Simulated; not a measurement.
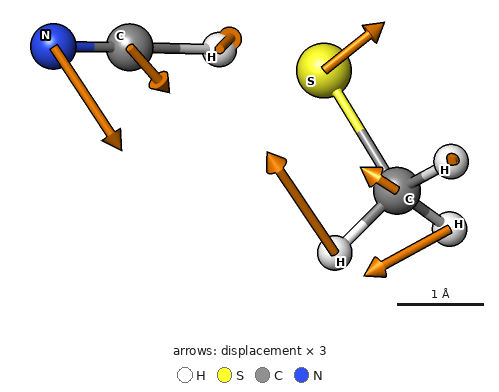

A constrained relaxation of C2H4NS (multiplicity 2). The starting structure is drawn; orange arrows show the displacements, 3 times their true length. The two geometries are superimposed by the best rigid fit.

Style: ball-and-stick. Shown from a free direction.

The reaction that was planned forms H1–C4 and breaks H1–S2 (atoms numbered from 1 in input order).

All numbers below come from UKS PBE0-D4/def2-SVP.

The input:
```yaml
crystal:
  periodic: [false, false, false]
  atoms:
    - {symbol: H, position_ang: [-0.676500, -0.130400, 1.103100]}
    - {symbol: S, position_ang: [-0.048000, -1.444400, 0.053900]}
    - {symbol: C, position_ang: [0.608100, -0.412800, -1.266400]}
    - {symbol: C, position_ang: [-0.958600, 0.908600, 1.974600]}
    - {symbol: N, position_ang: [-1.156600, 1.742500, 2.722300]}
    - {symbol: H, position_ang: [-0.208400, -0.035800, -1.878100]}
    - {symbol: H, position_ang: [1.261800, -1.036600, -1.869400]}
    - {symbol: H, position_ang: [1.178200, 0.408900, -0.840100]}
basis:
  gaussian: {orbitals: def2-SVP}
magnetization: {spin_polarized: true, initial_magnetization: 1}
hamiltonian: {xc: pbe0, dispersion: d4}
relax: {f_tol: 0.08, max_steps: 120, escape_saddle: false, constraints: [{distance: [0, 3]}, {distance: [0, 1]}]}
```

What happened in the run?

The optimiser took 9 steps. The largest move after the best rigid fit is that of H8, 0.55 Å. Largest moves by element: H 0.55 Å, N 0.49 Å, S 0.31 Å, C 0.28 Å. Near-neighbour distances that change, for instance: C4–N5 1.137 → 1.160 Å, C3–H6 1.088 → 1.105 Å, S2–C3 1.799 → 1.782 Å, C3–H7 1.086 → 1.099 Å. Bond angles that change, for instance: S2–C3–H7 107.3° → 110.7°, S2–C3–H6 109.7° → 106.8°, H6–C3–H8 110.6° → 108.3°. The run took roughly 50 core-seconds on a shared host.
